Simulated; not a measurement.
# Electron bands of 1T-CdF₂ monolayer

1T-CdF₂ monolayer, a = 3.531 Å in the plane. The bands below were computed with PBE (a plane-wave cutoff of 420 eV and 18 × 18 × 1 k-points). Zero is the top of the valence band.

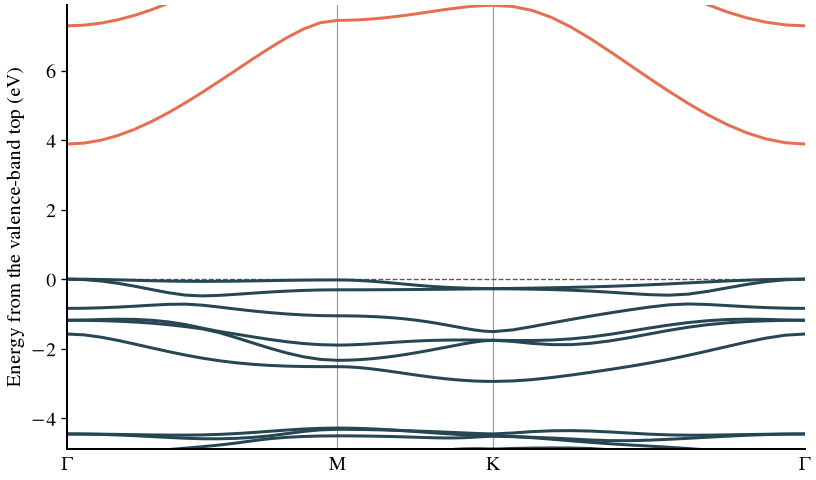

Both band edges lie at Γ on this path. The smallest gap on the path, 3.88 eV, is a vertical one to within 0.01 eV. The uppermost set of filled bands, two in number, spans 0.5 eV on these lines. A gap of 0.2 eV parts them from the next set. PBE as a rule gives too small a gap, so the measured one is probably larger. Spin–orbit coupling isn't included.

```
point  highest filled (eV)  lowest empty (eV)  difference (eV)
    Γ                 0.00               3.88             3.88
    M                −0.02               7.44             7.47
    K                −0.27               7.88             8.15
```

The run (SCF, bands and DOS, PBE-D4, CdF2, 3 atoms, k-mesh 18×18×1, cutoff 420 eV) took 24 s on 2 threads of Arm Neoverse V2, shared host.
